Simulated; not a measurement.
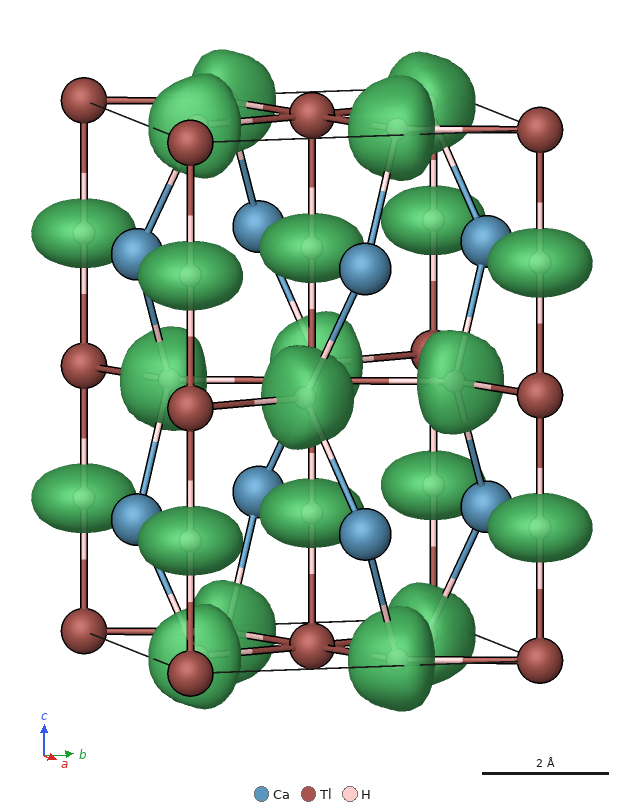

CaTlH$_{3}$. Isosurface of the ELF at 0.75 (green), seen slightly off an axis. Core shells and regions of very low density are left out. Sticks mark near contacts.

Space group I4/mcm; a cell that goes back to a database of computed crystals (as listed there, or changed since), not necessarily the ambient phase; started from the SrTiO3-140 prototype, which need not be the ambient phase.

Computed with an electronic-structure code, DFT, PBEsol, plane waves, PAW.

Core electrons are frozen (PAW), and the valence fields are smoothed inside the atomic spheres.

```yaml
crystal:
  lattice:
    - [5.80387, 0.00000, 0.00000]
    - [0.00000, 5.80387, 0.00000]
    - [0.00000, 0.00000, 8.49225]
  atoms:
    - { symbol: Ca, position: [0.00000, 0.50000, 0.25000] }
    - { symbol: Ca, position: [0.50000, 0.00000, 0.75000] }
    - { symbol: Ca, position: [0.50000, 0.00000, 0.25000] }
    - { symbol: Ca, position: [0.00000, 0.50000, 0.75000] }
    - { symbol: Tl, position: [0.00000, 0.00000, 0.00000] }
    - { symbol: Tl, position: [0.50000, 0.50000, 0.50000] }
    - { symbol: Tl, position: [0.00000, 0.00000, 0.50000] }
    - { symbol: Tl, position: [0.50000, 0.50000, 0.00000] }
    - { symbol: H, position: [0.36796, 0.86796, 0.00000] }
    - { symbol: H, position: [0.86796, 0.36796, 0.50000] }
    - { symbol: H, position: [0.13204, 0.36796, 0.00000] }
    - { symbol: H, position: [0.63204, 0.86796, 0.50000] }
    - { symbol: H, position: [0.36796, 0.13204, 0.50000] }
    - { symbol: H, position: [0.86796, 0.63204, 0.00000] }
    - { symbol: H, position: [0.63204, 0.13204, 0.00000] }
    - { symbol: H, position: [0.13204, 0.63204, 0.50000] }
    - { symbol: H, position: [0.00000, 0.00000, 0.75000] }
    - { symbol: H, position: [0.50000, 0.50000, 0.25000] }
    - { symbol: H, position: [0.00000, 0.00000, 0.25000] }
    - { symbol: H, position: [0.50000, 0.50000, 0.75000] }
```

Question: Identify the bonds, lone pairs and shells in this picture.

Answer: At this value the surface marks out twelve regions around hydrogen nuclei, counted in one cell of 20 atoms. Any copies at cell faces, edges or corners count once. Profiles from the grid: Tl–H (2.12 Å): the ELF climbs to about 1 towards the hydrogen. Ca–H (2.38 Å): the ELF climbs to about 1 towards the hydrogen (a hydride-like H with a filled shell, bound largely ionically).

The PBEsol relaxation behind this (10 atoms in its input) took 35 s (wall time) on 4 threads of Arm Neoverse V1, with a peak memory of 0.62 GiB. Command: `dft run input.yaml --threads 4 --pin off --max-ram 4608MiB --backend cpu --events-out ev --progress --plain --runs-dir out`. The host was shared, so the time is rough. The program was a development build.
